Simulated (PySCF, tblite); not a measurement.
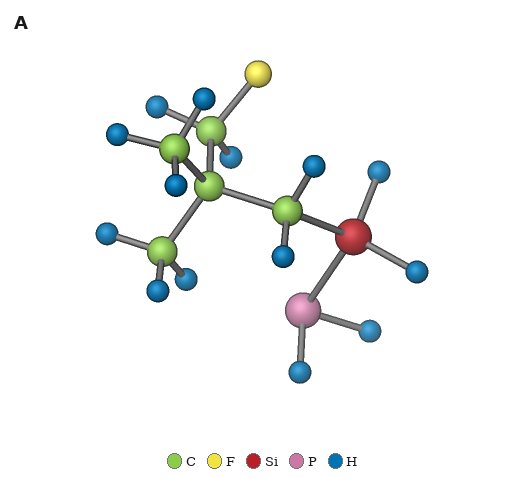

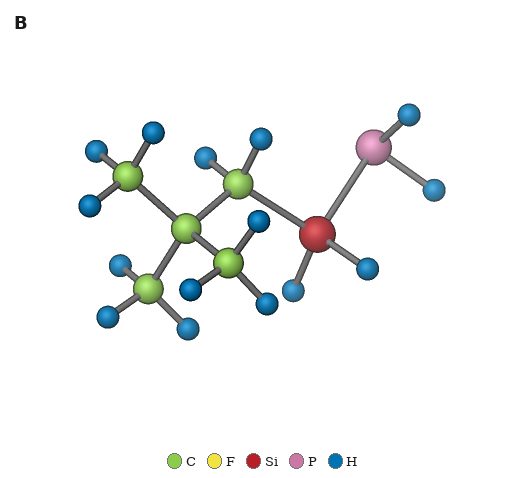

Two related species, optimised with GFN2-xTB; properties computed with PySCF 2.14.0. Both: charge 0, singlet.

Identify both.

Answer. A is C5H14FPSi (CC(C)(CF)C[SiH2]P), B is C5H15PSi (CC(C)(C)C[SiH2]P).

Compare them. With PBE0/pcSseg-1: dipole moment (D), HOMO–LUMO gap (eV), HOMO energy (Kohn–Sham orbital) (eV), shielding of Si (ppm), Hirshfeld charge of Si (e), IAO charge of Si (e). With GFN2-xTB: mean Si–C length (Å), mean Si–H length (Å), mean Si–P length (Å).

```tsv
quantity	A	B
dipole moment (D)	1.75	1.38
HOMO–LUMO gap (eV)	8.03	7.85
HOMO energy (Kohn–Sham orbital) (eV)	−7.43	−7.31
shielding of Si (ppm)	403.5	406.4
Hirshfeld charge of Si (e)	0.28	0.28
IAO charge of Si (e)	0.56	0.56
mean Si–C length (Å)	1.911	1.904
mean Si–H length (Å)	1.469	1.470
mean Si–P length (Å)	2.247	2.245
```

Each is one conformer, and GFN2-xTB frequency runs at these geometries show minima.

The geometry is semi-empirical. Around P, Si such bond lengths and angles can be off by a tenth of an ångström or more and by several degrees, and values that hang on the shape move with them.

Wall times with 22 atoms in the input: PBE0/pcSseg-1 NMR shielding in PySCF (2 runs), 43 to 64 s each. They ran on one thread of Arm Neoverse V1. The times give a sense of scale. The hosts were shared with other jobs.
